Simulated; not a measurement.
# Molecular dynamics of CH5GaSeSi (part 1 of 2)

CH5GaSeSi, computed with RKS B3LYP/def2-SVP.

It belongs to a series of runs on one base structure; here: dynamics from the highest image of the converged band. Figures and captions count atoms from 1; the log counts them from 0 in places.

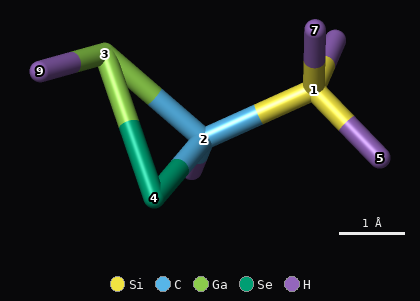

**Figure 1.** The input geometry (stick view, seen at a tilt; atoms are numbered from 1 in the order of the input). Sticks mark near contacts.

### Key numbers

| quantity | value |
| --- | --- |
| outcome | finished |
| mean temperature over the second half | 527 K |
| trajectory | 118 steps, 59 fs |
| ensemble | nve |
| temperature in the input | 300.0 K |
| time step | 0.5 fs |
| potential energy (last step) | −126707.9014 eV |
| mean-field energy (last step) | −126707.9014 eV |
| largest force (length of the vector) (last step) | 2.025 eV/Å |
| hardware | 2 threads of Intel Xeon @ 2.90GHz (Ice Lake), 16 GiB of memory available, shared host |
| wall time | 9 min (CPU time 17 min) |
| peak memory | 0.36 GiB |

### Notes

So short a trajectory is not equilibrated.

### Input file
```yaml
crystal:
  periodic: [false, false, false]
  atoms:
    - { symbol: Si, position_ang: [-0.222149, 1.153019, -0.753082] }
    - { symbol: C, position_ang: [-0.410051, -0.593193, -0.057696] }
    - { symbol: Ga, position_ang: [0.222021, -0.77689, 1.898618] }
    - { symbol: Se, position_ang: [0.946758, -1.89391, -0.395258] }
    - { symbol: H, position_ang: [-0.269613, 1.121647, -2.244182] }
    - { symbol: H, position_ang: [-1.331847, 2.020202, -0.251873] }
    - { symbol: H, position_ang: [1.082866, 1.729686, -0.320317] }
    - { symbol: H, position_ang: [-1.438703, -0.983199, -0.085246] }
    - { symbol: H, position_ang: [1.420718, -1.77736, 2.209035] }
basis:
  gaussian: { orbitals: def2-SVP }
hamiltonian:
  xc: b3lyp
md:
  timestep: 0.5
  n_steps: 118
  ensemble: nve
  temperature: 300.0
  initial_velocities: maxwell_boltzmann
  seed: 11291
```

Run as:
```bash
dft run input.yaml --threads 2 --pin off --max-ram 3072MiB --backend cpu --events-out ev --progress --plain --runs-dir out
```

### Log
```
Engine: dft, x86_64-unknown-linux-gnu
Functional definition: B3LYP
  parameter a0 = 0.2
  parameter ax = 0.72
  parameter ac = 0.81
  exchange = (1 - a0 - ax)*slater_x + ax*b88_x + a0*exact_x
  correlation = (1 - ac)*vwn_rpa_c + ac*lyp_c
1278 factors; integrals over basis functions are off by at most 3.9e-4 eV
mean field evaluation 1: about -126700.9729 eV, gradient 5.0e1 eV
mean field evaluation 2: about -126669.4792 eV, gradient 1.0e2 eV
mean field evaluation 4: about -126706.7237 eV, gradient 1.6e1 eV
mean field evaluation 8: about -126707.5517 eV, gradient 3.2e-1 eV
mean field evaluation 16: about -126707.5521 eV, gradient 3.7e-5 eV
mean field -126707.55206525 eV, -4656.4166529344 hartree, gradient 3.7e-5 eV, S^2 0.000000; 0 other end points of the search recorded, 0 dependent functions left out
the calculation of the forces begins
reference -126707.55233250 eV, -4656.4166627558 hartree; 45, 45 occupied and 76, 76 virtual orbitals, 1278 factors
md step     0: t =     0.00 fs  T =   300.0 K  F+E_penalty+E_count = -126707.55206525 eV  E_kin = 0.271446 eV  conserved = -126707.28061925 eV  (28 SCF iters)
these checks for a lower state are left out or cut short: starts, cluster_reference, orbital_swaps, neighbouring_geometries, increment
1278 factors; integrals over basis functions are off by at most 3.8e-4 eV
mean field -126707.54821599 eV, -4656.4165114766 hartree, gradient 5.4e-5 eV, S^2 0.000000; 0 other end points of the search recorded, 0 dependent functions left out
the calculation of the forces begins
reference -126707.54848315 eV, -4656.4165212946 hartree; 45, 45 occupied and 76, 76 virtual orbitals, 1278 factors
md step     1: t =     0.50 fs  T =   295.8 K  F+E_penalty+E_count = -126707.54821599 eV  E_kin = 0.267658 eV  conserved = -126707.28055840 eV  (29 SCF iters)
[... from here on the SCF iterations and repeated set-up lines of each step are left out, up to the last step ...]
md step     2: t =     1.00 fs  T =   284.3 K  F+E_penalty+E_count = -126707.53766958 eV  E_kin = 0.257251 eV  conserved = -126707.28041842 eV  (29 SCF iters)
md step     3: t =     1.50 fs  T =   267.8 K  F+E_penalty+E_count = -126707.52258558 eV  E_kin = 0.242352 eV  conserved = -126707.28023347 eV  (30 SCF iters)
md step     4: t =     2.00 fs  T =   249.5 K  F+E_penalty+E_count = -126707.50583249 eV  E_kin = 0.225782 eV  conserved = -126707.28005073 eV  (30 SCF iters)
md step     5: t =     2.50 fs  T =   232.5 K  F+E_penalty+E_count = -126707.49025208 eV  E_kin = 0.210336 eV  conserved = -126707.27991566 eV  (28 SCF iters)
md step     6: t =     3.00 fs  T =   219.0 K  F+E_penalty+E_count = -126707.47796485 eV  E_kin = 0.198112 eV  conserved = -126707.27985317 eV  (27 SCF iters)
md step     7: t =     3.50 fs  T =   210.1 K  F+E_penalty+E_count = -126707.46996857 eV  E_kin = 0.190106 eV  conserved = -126707.27986224 eV  (28 SCF iters)
md step     8: t =     4.00 fs  T =   205.8 K  F+E_penalty+E_count = -126707.46614346 eV  E_kin = 0.186224 eV  conserved = -126707.27991960 eV  (27 SCF iters)
md step     9: t =     4.50 fs  T =   205.1 K  F+E_penalty+E_count = -126707.46559874 eV  E_kin = 0.185604 eV  conserved = -126707.27999448 eV  (28 SCF iters)
md step    10: t =     5.00 fs  T =   206.8 K  F+E_penalty+E_count = -126707.46714611 eV  E_kin = 0.187083 eV  conserved = -126707.28006283 eV  (28 SCF iters)
md step    11: t =     5.50 fs  T =   209.5 K  F+E_penalty+E_count = -126707.46968268 eV  E_kin = 0.189569 eV  conserved = -126707.28011325 eV  (27 SCF iters)
md step    12: t =     6.00 fs  T =   212.4 K  F+E_penalty+E_count = -126707.47237534 eV  E_kin = 0.192228 eV  conserved = -126707.28014774 eV  (27 SCF iters)
md step    13: t =     6.50 fs  T =   214.9 K  F+E_penalty+E_count = -126707.47465354 eV  E_kin = 0.194479 eV  conserved = -126707.28017408 eV  (30 SCF iters)
md step    14: t =     7.00 fs  T =   216.5 K  F+E_penalty+E_count = -126707.47610370 eV  E_kin = 0.195905 eV  conserved = -126707.28019878 eV  (30 SCF iters)
md step    15: t =     7.50 fs  T =   216.8 K  F+E_penalty+E_count = -126707.47636742 eV  E_kin = 0.196142 eV  conserved = -126707.28022530 eV  (30 SCF iters)
md step    16: t =     8.00 fs  T =   215.4 K  F+E_penalty+E_count = -126707.47510088 eV  E_kin = 0.194854 eV  conserved = -126707.28024664 eV  (30 SCF iters)
md step    17: t =     8.50 fs  T =   212.0 K  F+E_penalty+E_count = -126707.47204311 eV  E_kin = 0.191787 eV  conserved = -126707.28025634 eV  (30 SCF iters)
md step    18: t =     9.00 fs  T =   206.6 K  F+E_penalty+E_count = -126707.46713962 eV  E_kin = 0.186896 eV  conserved = -126707.28024320 eV  (29 SCF iters)
md step    19: t =     9.50 fs  T =   199.5 K  F+E_penalty+E_count = -126707.46069958 eV  E_kin = 0.180501 eV  conserved = -126707.28019906 eV  (29 SCF iters)
md step    20: t =    10.00 fs  T =   191.6 K  F+E_penalty+E_count = -126707.45350412 eV  E_kin = 0.173380 eV  conserved = -126707.28012432 eV  (29 SCF iters)
md step    21: t =    10.50 fs  T =   184.3 K  F+E_penalty+E_count = -126707.44680061 eV  E_kin = 0.166773 eV  conserved = -126707.28002807 eV  (27 SCF iters)
md step    22: t =    11.00 fs  T =   179.3 K  F+E_penalty+E_count = -126707.44215704 eV  E_kin = 0.162229 eV  conserved = -126707.27992802 eV  (27 SCF iters)
md step    23: t =    11.50 fs  T =   178.3 K  F+E_penalty+E_count = -126707.44118491 eV  E_kin = 0.161338 eV  conserved = -126707.27984701 eV  (27 SCF iters)
md step    24: t =    12.00 fs  T =   182.8 K  F+E_penalty+E_count = -126707.44518282 eV  E_kin = 0.165375 eV  conserved = -126707.27980771 eV  (27 SCF iters)
md step    25: t =    12.50 fs  T =   193.4 K  F+E_penalty+E_count = -126707.45477700 eV  E_kin = 0.174949 eV  conserved = -126707.27982780 eV  (26 SCF iters)
md step    26: t =    13.00 fs  T =   209.7 K  F+E_penalty+E_count = -126707.46964228 eV  E_kin = 0.189728 eV  conserved = -126707.27991382 eV  (27 SCF iters)
md step    27: t =    13.50 fs  T =   230.3 K  F+E_penalty+E_count = -126707.48840005 eV  E_kin = 0.208344 eV  conserved = -126707.28005557 eV  (29 SCF iters)
md step    28: t =    14.00 fs  T =   252.6 K  F+E_penalty+E_count = -126707.50878037 eV  E_kin = 0.228556 eV  conserved = -126707.28022389 eV  (29 SCF iters)
md step    29: t =    14.50 fs  T =   273.8 K  F+E_penalty+E_count = -126707.52807673 eV  E_kin = 0.247699 eV  conserved = -126707.28037783 eV  (29 SCF iters)
md step    30: t =    15.00 fs  T =   291.0 K  F+E_penalty+E_count = -126707.54379538 eV  E_kin = 0.263320 eV  conserved = -126707.28047576 eV  (29 SCF iters)
md step    31: t =    15.50 fs  T =   302.6 K  F+E_penalty+E_count = -126707.55430362 eV  E_kin = 0.273812 eV  conserved = -126707.28049152 eV  (29 SCF iters)
md step    32: t =    16.00 fs  T =   308.2 K  F+E_penalty+E_count = -126707.55925193 eV  E_kin = 0.278830 eV  conserved = -126707.28042209 eV  (29 SCF iters)
md step    33: t =    16.50 fs  T =   308.7 K  F+E_penalty+E_count = -126707.55964477 eV  E_kin = 0.279361 eV  conserved = -126707.28028390 eV  (29 SCF iters)
md step    34: t =    17.00 fs  T =   306.7 K  F+E_penalty+E_count = -126707.55758260 eV  E_kin = 0.277474 eV  conserved = -126707.28010831 eV  (29 SCF iters)
md step    35: t =    17.50 fs  T =   304.9 K  F+E_penalty+E_count = -126707.55578285 eV  E_kin = 0.275852 eV  conserved = -126707.27993079 eV  (29 SCF iters)
md step    36: t =    18.00 fs  T =   306.4 K  F+E_penalty+E_count = -126707.55703156 eV  E_kin = 0.277251 eV  conserved = -126707.27978078 eV  (29 SCF iters)
md step    37: t =    18.50 fs  T =   313.9 K  F+E_penalty+E_count = -126707.56369531 eV  E_kin = 0.284014 eV  conserved = -126707.27968109 eV  (29 SCF iters)
md step    38: t =    19.00 fs  T =   329.0 K  F+E_penalty+E_count = -126707.57735587 eV  E_kin = 0.297712 eV  conserved = -126707.27964406 eV  (29 SCF iters)
md step    39: t =    19.50 fs  T =   352.5 K  F+E_penalty+E_count = -126707.59860899 eV  E_kin = 0.318937 eV  conserved = -126707.27967198 eV  (29 SCF iters)
md step    40: t =    20.00 fs  T =   383.8 K  F+E_penalty+E_count = -126707.62703097 eV  E_kin = 0.347273 eV  conserved = -126707.27975755 eV  (29 SCF iters)
md step    41: t =    20.50 fs  T =   421.5 K  F+E_penalty+E_count = -126707.66130466 eV  E_kin = 0.381419 eV  conserved = -126707.27988532 eV  (28 SCF iters)
md step    42: t =    21.00 fs  T =   463.6 K  F+E_penalty+E_count = -126707.69947982 eV  E_kin = 0.419445 eV  conserved = -126707.28003511 eV  (28 SCF iters)
md step    43: t =    21.50 fs  T =   507.4 K  F+E_penalty+E_count = -126707.73931669 eV  E_kin = 0.459130 eV  conserved = -126707.28018682 eV  (27 SCF iters)
md step    44: t =    22.00 fs  T =   550.7 K  F+E_penalty+E_count = -126707.77863081 eV  E_kin = 0.498302 eV  conserved = -126707.28032916 eV  (27 SCF iters)
md step    45: t =    22.50 fs  T =   591.3 K  F+E_penalty+E_count = -126707.81550976 eV  E_kin = 0.535044 eV  conserved = -126707.28046546 eV  (27 SCF iters)
md step    46: t =    23.00 fs  T =   627.4 K  F+E_penalty+E_count = -126707.84828152 eV  E_kin = 0.567659 eV  conserved = -126707.28062272 eV  (27 SCF iters)
md step    47: t =    23.50 fs  T =   656.8 K  F+E_penalty+E_count = -126707.87516200 eV  E_kin = 0.594318 eV  conserved = -126707.28084370 eV  (27 SCF iters)
md step    48: t =    24.00 fs  T =   677.0 K  F+E_penalty+E_count = -126707.89369064 eV  E_kin = 0.612529 eV  conserved = -126707.28116136 eV  (27 SCF iters)
md step    49: t =    24.50 fs  T =   683.8 K  F+E_penalty+E_count = -126707.90029017 eV  E_kin = 0.618720 eV  conserved = -126707.28157027 eV  (27 SCF iters)
md step    50: t =    25.00 fs  T =   672.5 K  F+E_penalty+E_count = -126707.89043995 eV  E_kin = 0.608453 eV  conserved = -126707.28198666 eV  (27 SCF iters)
md step    51: t =    25.50 fs  T =   638.5 K  F+E_penalty+E_count = -126707.85997154 eV  E_kin = 0.577737 eV  conserved = -126707.28223423 eV  (27 SCF iters)
md step    52: t =    26.00 fs  T =   580.9 K  F+E_penalty+E_count = -126707.80764970 eV  E_kin = 0.525572 eV  conserved = -126707.28207791 eV  (27 SCF iters)
md step    53: t =    26.50 fs  T =   505.2 K  F+E_penalty+E_count = -126707.73843985 eV  E_kin = 0.457094 eV  conserved = -126707.28134573 eV  (27 SCF iters)
md step    54: t =    27.00 fs  T =   426.1 K  F+E_penalty+E_count = -126707.66564537 eV  E_kin = 0.385532 eV  conserved = -126707.28011386 eV  (27 SCF iters)
md step    55: t =    27.50 fs  T =   365.2 K  F+E_penalty+E_count = -126707.60928608 eV  E_kin = 0.330453 eV  conserved = -126707.27883322 eV  (26 SCF iters)
md step    56: t =    28.00 fs  T =   343.8 K  F+E_penalty+E_count = -126707.58920691 eV  E_kin = 0.311040 eV  conserved = -126707.27816662 eV  (26 SCF iters)
md step    57: t =    28.50 fs  T =   372.3 K  F+E_penalty+E_count = -126707.61543596 eV  E_kin = 0.336894 eV  conserved = -126707.27854207 eV  (26 SCF iters)
md step    58: t =    29.00 fs  T =   444.6 K  F+E_penalty+E_count = -126707.68211383 eV  E_kin = 0.402316 eV  conserved = -126707.27979820 eV  (27 SCF iters)
md step    59: t =    29.50 fs  T =   539.9 K  F+E_penalty+E_count = -126707.76983931 eV  E_kin = 0.488528 eV  conserved = -126707.28131111 eV  (27 SCF iters)
md step    60: t =    30.00 fs  T =   632.4 K  F+E_penalty+E_count = -126707.85468158 eV  E_kin = 0.572218 eV  conserved = -126707.28246390 eV  (26 SCF iters)
md step    61: t =    30.50 fs  T =   701.1 K  F+E_penalty+E_count = -126707.91739121 eV  E_kin = 0.634412 eV  conserved = -126707.28297950 eV  (26 SCF iters)
md step    62: t =    31.00 fs  T =   735.0 K  F+E_penalty+E_count = -126707.94795411 eV  E_kin = 0.665039 eV  conserved = -126707.28291470 eV  (28 SCF iters)
md step    63: t =    31.50 fs  T =   732.5 K  F+E_penalty+E_count = -126707.94523783 eV  E_kin = 0.662759 eV  conserved = -126707.28247903 eV  (26 SCF iters)
md step    64: t =    32.00 fs  T =   698.8 K  F+E_penalty+E_count = -126707.91415703 eV  E_kin = 0.632278 eV  conserved = -126707.28187918 eV  (26 SCF iters)
md step    65: t =    32.50 fs  T =   642.6 K  F+E_penalty+E_count = -126707.86265679 eV  E_kin = 0.581404 eV  conserved = -126707.28125249 eV  (26 SCF iters)
md step    66: t =    33.00 fs  T =   573.5 K  F+E_penalty+E_count = -126707.79956795 eV  E_kin = 0.518893 eV  conserved = -126707.28067502 eV  (27 SCF iters)
md step    67: t =    33.50 fs  T =   500.8 K  F+E_penalty+E_count = -126707.73333987 eV  E_kin = 0.453155 eV  conserved = -126707.28018490 eV  (27 SCF iters)
md step    68: t =    34.00 fs  T =   432.7 K  F+E_penalty+E_count = -126707.67131142 eV  E_kin = 0.391503 eV  conserved = -126707.27980845 eV  (27 SCF iters)
md step    69: t =    34.50 fs  T =   375.4 K  F+E_penalty+E_count = -126707.61920485 eV  E_kin = 0.339640 eV  conserved = -126707.27956510 eV  (27 SCF iters)
md step    70: t =    35.00 fs  T =   333.0 K  F+E_penalty+E_count = -126707.58076130 eV  E_kin = 0.301302 eV  conserved = -126707.27945976 eV  (27 SCF iters)
md step    71: t =    35.50 fs  T =   307.4 K  F+E_penalty+E_count = -126707.55761701 eV  E_kin = 0.278141 eV  conserved = -126707.27947612 eV  (27 SCF iters)
md step    72: t =    36.00 fs  T =   298.4 K  F+E_penalty+E_count = -126707.54953083 eV  E_kin = 0.269955 eV  conserved = -126707.27957633 eV  (27 SCF iters)
md step    73: t =    36.50 fs  T =   304.2 K  F+E_penalty+E_count = -126707.55494808 eV  E_kin = 0.275234 eV  conserved = -126707.27971416 eV  (27 SCF iters)
md step    74: t =    37.00 fs  T =   322.6 K  F+E_penalty+E_count = -126707.57171428 eV  E_kin = 0.291865 eV  conserved = -126707.27984961 eV  (27 SCF iters)
md step    75: t =    37.50 fs  T =   351.2 K  F+E_penalty+E_count = -126707.59770140 eV  E_kin = 0.317741 eV  conserved = -126707.27995999 eV  (27 SCF iters)
md step    76: t =    38.00 fs  T =   388.1 K  F+E_penalty+E_count = -126707.63117491 eV  E_kin = 0.351132 eV  conserved = -126707.28004269 eV  (27 SCF iters)
md step    77: t =    38.50 fs  T =   431.8 K  F+E_penalty+E_count = -126707.67085625 eV  E_kin = 0.390745 eV  conserved = -126707.28011088 eV  (27 SCF iters)
md step    78: t =    39.00 fs  T =   481.4 K  F+E_penalty+E_count = -126707.71573453 eV  E_kin = 0.435544 eV  conserved = -126707.28019084 eV  (27 SCF iters)
md step    79: t =    39.50 fs  T =   535.3 K  F+E_penalty+E_count = -126707.76469308 eV  E_kin = 0.484379 eV  conserved = -126707.28031424 eV  (27 SCF iters)
md step    80: t =    40.00 fs  T =   591.8 K  F+E_penalty+E_count = -126707.81602576 eV  E_kin = 0.535507 eV  conserved = -126707.28051878 eV  (27 SCF iters)
md step    81: t =    40.50 fs  T =   647.7 K  F+E_penalty+E_count = -126707.86688935 eV  E_kin = 0.586049 eV  conserved = -126707.28084078 eV  (28 SCF iters)
md step    82: t =    41.00 fs  T =   697.9 K  F+E_penalty+E_count = -126707.91281364 eV  E_kin = 0.631516 eV  conserved = -126707.28129790 eV  (28 SCF iters)
md step    83: t =    41.50 fs  T =   735.7 K  F+E_penalty+E_count = -126707.94753317 eV  E_kin = 0.665675 eV  conserved = -126707.28185849 eV  (28 SCF iters)
md step    84: t =    42.00 fs  T =   752.8 K  F+E_penalty+E_count = -126707.96357764 eV  E_kin = 0.681169 eV  conserved = -126707.28240851 eV  (28 SCF iters)
md step    85: t =    42.50 fs  T =   742.0 K  F+E_penalty+E_count = -126707.95408967 eV  E_kin = 0.671357 eV  conserved = -126707.28273316 eV  (28 SCF iters)
md step    86: t =    43.00 fs  T =   700.1 K  F+E_penalty+E_count = -126707.91603670 eV  E_kin = 0.633474 eV  conserved = -126707.28256311 eV  (28 SCF iters)
md step    87: t =    43.50 fs  T =   632.5 K  F+E_penalty+E_count = -126707.85402841 eV  E_kin = 0.572306 eV  conserved = -126707.28172202 eV  (28 SCF iters)
md step    88: t =    44.00 fs  T =   555.0 K  F+E_penalty+E_count = -126707.78250052 eV  E_kin = 0.502152 eV  conserved = -126707.28034827 eV  (27 SCF iters)
md step    89: t =    44.50 fs  T =   490.9 K  F+E_penalty+E_count = -126707.72320400 eV  E_kin = 0.444214 eV  conserved = -126707.27899039 eV  (27 SCF iters)
md step    90: t =    45.00 fs  T =   462.6 K  F+E_penalty+E_count = -126707.69690499 eV  E_kin = 0.418542 eV  conserved = -126707.27836327 eV  (27 SCF iters)
md step    91: t =    45.50 fs  T =   479.9 K  F+E_penalty+E_count = -126707.71303949 eV  E_kin = 0.434213 eV  conserved = -126707.27882674 eV  (27 SCF iters)
md step    92: t =    46.00 fs  T =   535.4 K  F+E_penalty+E_count = -126707.76455078 eV  E_kin = 0.484458 eV  conserved = -126707.28009258 eV  (26 SCF iters)
md step    93: t =    46.50 fs  T =   608.4 K  F+E_penalty+E_count = -126707.83196705 eV  E_kin = 0.550496 eV  conserved = -126707.28147057 eV  (27 SCF iters)
md step    94: t =    47.00 fs  T =   675.2 K  F+E_penalty+E_count = -126707.89334846 eV  E_kin = 0.610965 eV  conserved = -126707.28238314 eV  (27 SCF iters)
md step    95: t =    47.50 fs  T =   718.8 K  F+E_penalty+E_count = -126707.93299897 eV  E_kin = 0.650360 eV  conserved = -126707.28263862 eV  (27 SCF iters)
```
